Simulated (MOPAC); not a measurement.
**Run report: CH₄InN, property calculation**

System: CH₄InN, SMILES [CH2]1[NH][InH]1.
Method: PM7, closed shell, dispersion built in, COSMO solvent benzene (MOPAC 23.2.5).

The geometry: force field.

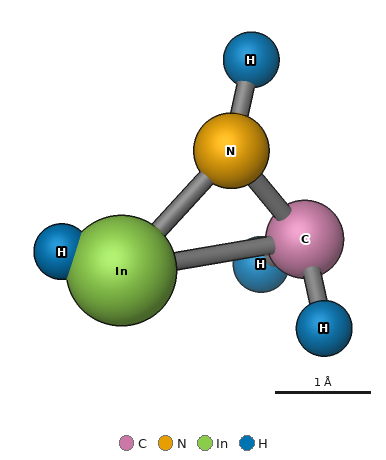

Figure 1. The structure (ball-and-stick view, seen at an oblique angle). Sticks mark near contacts. Bond lengths as drawn: C–H 1.05 to 1.12 Å, C–In 2.19 Å, C–N 1.41 Å, H–In 0.66 Å, H–N 1.04 Å and In–N 1.73 Å.

The input (run.mop):
```
ITRY=77 PL PRECICE 1SCF ENPART EPS=2.27 DENSITY ESP PM7 THREADS=1 AUX(PRECISION=6)


C     -0.803800 +1     0.346200 +1    -0.391100 +1
N      0.066400 +1     0.414700 +1     0.716800 +1
In     1.213800 +1    -0.497000 +1    -0.209100 +1
H     -1.163900 +1    -0.629500 +1    -0.546800 +1
H     -0.322300 +1     0.707500 +1    -1.341100 +1
H     -0.508200 +1     0.507500 +1     1.583300 +1
H      1.579200 +1    -0.917300 +1     0.142100 +1
```

Launched with:
```bash
mopac run.mop
```

The program's output:
```
MOPAC v23.2.5
PM7 CALCULATION RESULTS

 *  PM7        - The PM7 Hamiltonian to be used
 *  ESP        - ELECTROSTATIC POTENTIAL CALCULATION
 *  EPS=2.27   - USE COSMO IMPLICIT SOLVATION MODEL
 *  1SCF       - DO 1 SCF AND THEN STOP
 *  THREADS=1  - MULTI-THREADING NOT USED
 *  ITRY=      - DO A MAXIMUM OF    77 ITERATIONS FOR SCF
 *  AUX        - OUTPUT AUXILIARY INFORMATION
 *  ENPART     - ENERGY TO BE PARTITIONED INTO COMPONENTS
 *  DENSITY    - FINAL DENSITY MATRIX TO BE PRINTED
 *  PL         - MONITOR CONVERGENCE IN DENSITY MATRIX

          UNRECOGNIZED KEY-WORDS: (PRECICE)

          IF THESE ARE DEBUG KEYWORDS, ADD THE KEYWORD "DEBUG".
 *
 *  Errors detected in keywords.  Job stopped here to avoid wasting time.
 *

 *                                                                            *
 *     Error and normal termination messages reported in this calculation     *
 *                                                                            *
 * UNRECOGNIZED KEY-WORDS: (PRECICE)                                          *
 * IF THESE ARE DEBUG KEYWORDS, ADD THE KEYWORD "DEBUG".                      *
 * JOB ENDED NORMALLY                                                         *
 *                                                                            *

 TOTAL JOB TIME:             0.00 SECONDS

 == MOPAC DONE ==
```

What the run reported:

| quantity | value |
| --- | --- |
| outcome | refused by the program |
| hardware | 1 thread of Arm Neoverse N1, 98 GiB of memory available, shared host |

Some settings of this run were drawn to be unusual or wrong. The program refused the input: “UNRECOGNIZED KEY-WORDS: (PRECICE)”
